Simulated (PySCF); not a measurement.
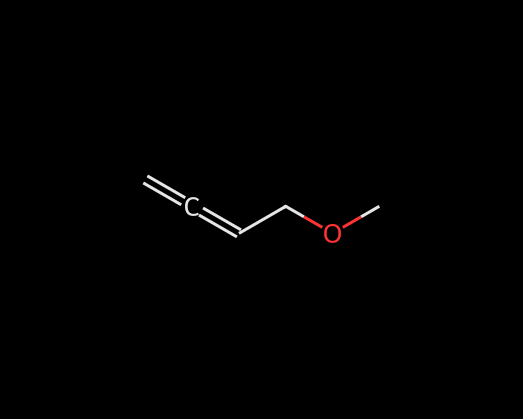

The picture comes from a calculation with PySCF.

> Write the SMILES.

C=C=CCOC

> What is the molecular formula?

C5H8O.

> An optimisation with GFN2-xTB gave a structure of which point group?

C1. Other conformers may differ.

The B3LYP/pcJ-1 indirect spin-spin coupling run behind this (14 atoms in its input) took 28 s (wall time) on one thread (processor not recorded).
